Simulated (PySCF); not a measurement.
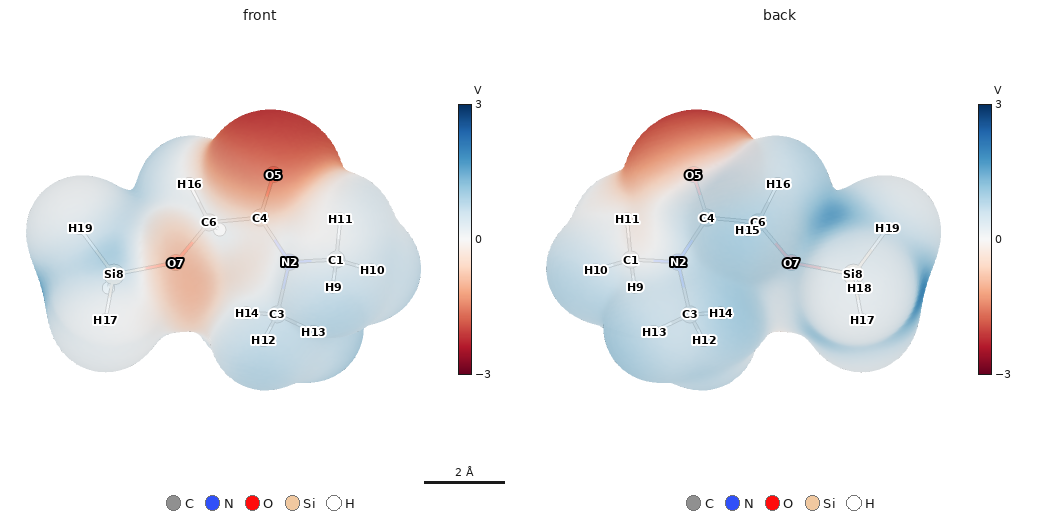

The picture shows: C4H11NO2Si (SMILES CN(C)C(=O)CO[SiH3]). The molecular electrostatic potential painted on the density surface at 0.002 e/bohr³, seen from the front and from behind; red is negative and blue positive.

Geometry: GFN2-xTB.

Level of theory: PySCF 2.14.0, PBE0/pcSseg-1, SCF density, gas phase, non-relativistic.

```yaml
atoms:
  - { symbol: C, position_ang: [-2.6282, -0.7547, -0.3927] }
  - { symbol: N, position_ang: [-1.2310, -0.3835, -0.4258] }
  - { symbol: C, position_ang: [-0.9725, 0.9404, -0.9317] }
  - { symbol: C, position_ang: [-0.3155, -1.2492, 0.0491] }
  - { symbol: O, position_ang: [-0.6090, -2.3659, 0.4357] }
  - { symbol: C, position_ang: [1.1477, -0.7974, 0.0614] }
  - { symbol: O, position_ang: [1.3130, 0.4245, 0.7128] }
  - { symbol: Si, position_ang: [2.6792, 1.1414, 1.2126] }
  - { symbol: H, position_ang: [-3.1942, -0.0358, 0.2032] }
  - { symbol: H, position_ang: [-3.0364, -0.7794, -1.4056] }
  - { symbol: H, position_ang: [-2.7071, -1.7438, 0.0534] }
  - { symbol: H, position_ang: [-1.3126, 1.6949, -0.2166] }
  - { symbol: H, position_ang: [-1.5202, 1.0767, -1.8677] }
  - { symbol: H, position_ang: [0.0844, 1.0970, -1.1153] }
  - { symbol: H, position_ang: [1.5157, -0.7326, -0.9729] }
  - { symbol: H, position_ang: [1.7111, -1.5874, 0.5688] }
  - { symbol: H, position_ang: [2.0870, 2.3205, 1.8208] }
  - { symbol: H, position_ang: [3.5460, 1.4533, 0.0693] }
  - { symbol: H, position_ang: [3.4329, 0.2901, 2.1335] }
```

> Which sites attract a positive test charge, and which a negative one?

A positive charge is drawn to the negative regions and a negative charge to the positive ones. The most negative region (about −2.1 V) lies over O5, the most positive (about +1.8 V) over Si8. O5 is a likely acceptor of a hydrogen bond.

The PBE0/pcSseg-1 NMR shielding run behind this (19 atoms in its input) needed 47 s (wall time) on one thread of Arm Neoverse V1, with a peak memory of 0.91 GiB. The host was shared with other jobs.
